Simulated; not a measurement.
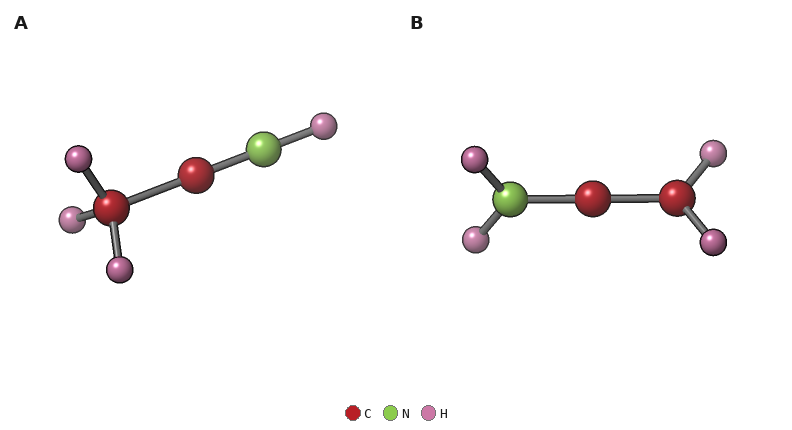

2 stationary structures of one formula. Charge +1, singlet. Geometries: PBE0-D4/def2-TZVP. Electronic energies: RHF-CCSD(T) (frozen core)/def2-TZVPP, without zero-point energy. No frequency run is at hand to confirm each as a minimum. Each is one conformer, not always the lowest.

**Which structure is the most stable?**

A is lowest (C3v); B lies 0.666 eV above it (C2v).

Give E(B) − E(A) in eV at these levels too: RHF-CCSD(T) (frozen core)/def2-TZVPP; PBE-D4/def2-TZVPP; B3LYP-D4/def2-TZVPP; PBE0-D4/def2-TZVP; r2SCAN-D4/def2-TZVPP; PBE0-D4/def2-TZVPP; ωB97M-V/def2-TZVPP.

```csv
level,E(B) − E(A) (eV)
RHF-CCSD(T) (frozen core)/def2-TZVPP,+0.666
PBE-D4/def2-TZVPP,+0.479
B3LYP-D4/def2-TZVPP,+0.510
PBE0-D4/def2-TZVP,+0.527
r2SCAN-D4/def2-TZVPP,+0.521
PBE0-D4/def2-TZVPP,+0.516
ωB97M-V/def2-TZVPP,+0.556
```

Time and hardware: 14 timed runs behind this (inputs of 7 atoms) took 0.95 to 14 s of wall time each (median 2.2 s), on 2 threads of Arm Neoverse V1. The hosts were shared, and the program was a development build.
